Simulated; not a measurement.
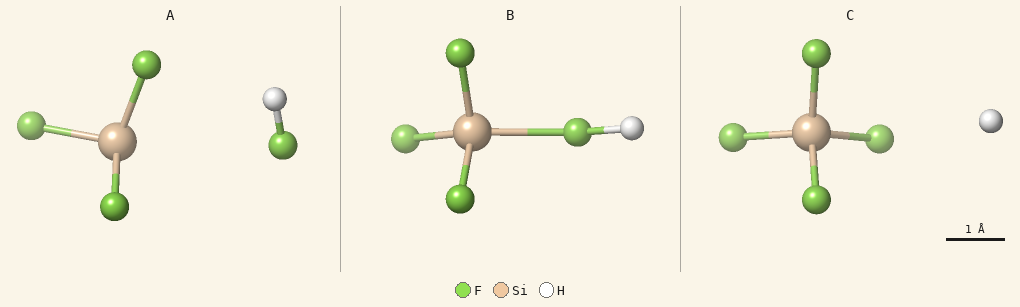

Three geometries of SiHF4 (multiplicity 2): a saddle point and the two minima that it joins, in shuffled order. Style: ball-and-stick. Shown at a tilt. Sticks join atoms that are closer than about 1.2 times the sum of their covalent radii (a little more with hydrogen).

Stationary points at PBE0-D4/def2-TZVP, single-point energies with CCSD(T)/CBS, SPW92 (LDA), B2PLYP, RPA@PBE, BHLYP-D4, BLYP-D4 (def2-TZVPP where no basis is named). The energies are electronic, without zero-point or thermal terms, and both ends are the minima reached downhill from the saddle, with any fragments still in contact. CCSD(T)/CBS stands for a frozen-core estimate: MP2 correlation extrapolated from def2-TZVPP and def2-QZVPP, CCSD(T) minus MP2 from the smaller set.

> Which frame is the transition state, what reaction does it lead through, and what barrier is to be expected?

Frame B is the saddle point. Counted by bonded pieces, C holds H + SiF₄ and A holds HF + SiF₃. From C over the saddle to A, a bond forms: F–H (3.41 → 1.13 → 0.92 Å). A bond breaks: F–Si (1.56 → 1.82 → 2.92 Å). The saddle has one imaginary mode, 1319i cm⁻¹. With CCSD(T)/CBS the barrier is 238.9 kJ/mol from C and 140.3 kJ/mol from A, and A lies 98.6 kJ/mol above C.

```csv
level,barrier from C (kJ/mol),barrier from A (kJ/mol),A less C (kJ/mol)
CCSD(T)/CBS,238.9,140.3,98.6
SPW92 (LDA),135.1,61.1,73.9
B2PLYP,216.3,124.6,91.7
RPA@PBE,218.9,128.2,90.7
BHLYP-D4,233.8,136.4,97.5
BLYP-D4,158.2,88.8,69.4
```

Against CCSD(T)/CBS, BHLYP-D4 comes closest on the barrier from C (−5.1 kJ/mol) and SPW92 (LDA) misses most (−103.9 kJ/mol).

Limits of the set-up: the start holds two separate molecules, 3.4 Å apart at their closest, whose relative position is a soft coordinate.

Run times: 18 of the runs behind this (inputs of 6 atoms) needed 0.55 to 33 s of wall time each (median 1.8 s), on 8 threads of Arm Neoverse V1. Of these: BLYP-D4/def2-TZVPP (3 runs), 1 to 1.1 s each; BHLYP-D4/def2-TZVPP (3 runs), 1.4 to 1.6 s each; PBE0-D4/def2-TZVP vibrational analysis (3 runs), 32 to 33 s each. Launch command: `dft run in.yaml --threads 8 --pin off --events-out ev --progress --plain --max-ram 19148MiB`. This isn't a like-for-like benchmark. The hosts were shared with other jobs. The program was a development build.
